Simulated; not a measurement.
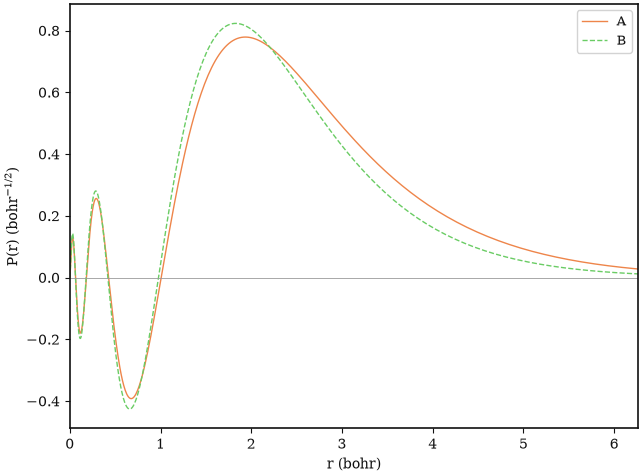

Two nuclei with the same 86 electrons, [Rn], were computed: Fr⁺; Ra²⁺. All numbers are computed, not measured: scalar-relativistic Kohn-Sham, PBE, spin-polarised, spherical densities, finite nucleus (the in-house radial solver).

The plot shows P(r) = r R(r) of the 6p up orbital in both runs (large components where relativistic).

Assign A and B.

A is Fr⁺ (⟨r⟩ = 2.24 bohr, eigenvalue −17.4 eV); B is Ra²⁺ (⟨r⟩ = 2.06 bohr, eigenvalue −28.7 eV). The larger nuclear charge pulls the orbital in.

Of two timed runs behind this, the shorter took 8.4 s of wall time and the longer 9.1 s, on one thread (processor not recorded).
